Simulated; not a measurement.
# Rb: a trial structure relaxed

Aim: relax a trial structure of Rb and see where it ends.

Program: an electronic-structure code. Level of theory: DFT PBE, scalar-relativistic, plane waves, PAW. These are calculated values, not measurements.

### Step 1. Starting point

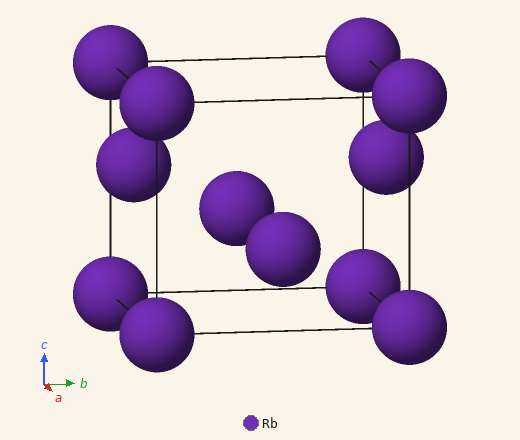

Start, viewed slightly off an axis; rubidium purple. Atoms on the faces are drawn again on the opposite ones.

Coordinates:

```cif
data_structure
_symmetry_space_group_name_H-M 'P-4m2'
_symmetry_Int_Tables_number 115
_cell_length_a 6.9041
_cell_length_b 6.9041
_cell_length_c 6.3035
_cell_angle_alpha 90.000
_cell_angle_beta 90.000
_cell_angle_gamma 90.000
_cell_volume 300.46
loop_
_atom_site_label
_atom_site_type_symbol
_atom_site_symmetry_multiplicity
_atom_site_Wyckoff_symbol
_atom_site_fract_x
_atom_site_fract_y
_atom_site_fract_z
_atom_site_occupancy
Rb1 Rb 2 g 0.00000 0.50000 0.35305 1
Rb2 Rb 1 a 0.00000 0.00000 0.00000 1
```

A structure generator made this guess: random cell by space group and Wyckoff sites (P-4m2, No. 115). Its size is a rough estimate.

### Step 2. A first look at the guess

Input file input.yaml:

```yaml
crystal:
  lattice:
    - [6.90406069, 0.0, 0.0]
    - [0.0, 6.90406069, 0.0]
    - [0.0, 0.0, 6.30347416]
  atoms:
    - { symbol: Rb, position: [0.0, 0.5, 0.35305177] }
    - { symbol: Rb, position: [0.5, 0.0, 0.64694823] }
    - { symbol: Rb, position: [0.0, 0.0, 0.0] }
basis:
  ecutwfc: 420
kpoints:
  mp_grid: { grid: [4, 4, 4] }
hamiltonian:
  xc: pbe
scf:
  occupations: { method: gaussian, width: 0.1 }
  lower_state_search: "off"
output:
  forces: true
  stress: true
  eigenvalues: true
```

On the command line:

```
$ dft run input.yaml --threads 1 --pin off --max-ram 2560MiB --backend cpu --events-out ev --progress --plain --runs-dir out
```

What it wrote (excerpt; [...] marks lines left out):

```text
Warning: RAYON_NUM_THREADS=1 ignored (pool sized by the plan → 1); use --threads N
[...]
Pseudopotentials: kind: paw
Pseudopotential: Rb, paw, valence charge 9, recommended cutoff 420 eV (normal), Rb.paw
Functional definition: PBE
[...]
Crystal: 3 atoms, lattice volume = 300.462 Å³
Basis set: ecut = 420 eV, 5921 PW (Γ), exchange–correlation on 96×96×90 points (8 copies of the dense FFT grid, shifted against one another)
Bands: 18, of which v1, the nominal top of the filled ones, is band 14 counted from 1 (13 counted from 0)
Symmetry: 8 space group operations
Space group: P-4m2 (ITA 115), of the structure as read, at distance tolerance 6.7e-5 Å
k-points: 18 of 64 (time reversal used)
[...]
Free energy (F): -9801.578406 eV
[...]
E sigma→0 (E₀):  -9801.571122 eV
Entropy (-TS):   -0.014569 eV (-4.856 meV/atom)
Fermi energy:    1.661884 eV
[...]
--- Forces (eV/Å), atoms counted from 1 ---
  atom   1  Rb    -0.00000000     0.00000000     0.20922836
  atom   2  Rb    -0.00000000     0.00000000    -0.20922836
  atom   3  Rb     0.00000000    -0.00000000    -0.00000000
[...]
--- Stress (GPa, compression-positive) ---
        0.288288      -0.000000      -0.000000
       -0.000000       0.288288       0.000000
       -0.000000       0.000000       0.111822
  P = ⅓ Tr σ = 0.2295 GPa (2.295 kbar)
--- Band table (eV; the first three rows and the last of 18) ---
  k-point 0: bands = ["-27.5654", "-27.5179", "-27.5151", "-11.7667", "-11.7667", "-11.6779", "-11.6028", "-11.5881", "-11.5881", "-11.5548", "-11.5282", "-11.5282", "-0.2779", "2.3716", "2.4998", "3.2664", "3.3087", "3.3087"]
[...]
```

It took 7.6 s on 1 thread of Intel Xeon Platinum 8175M at 2.50GHz (Skylake/Cascade Lake), shared host; peak memory 0.44 GiB.

The probe gives pressure 0.2 GPa, largest force 0.21 eV/Å, gap on this mesh none (metal). A guess like this is first relaxed loosely on the coarse mesh.

(Continued in part 2 of 3.)
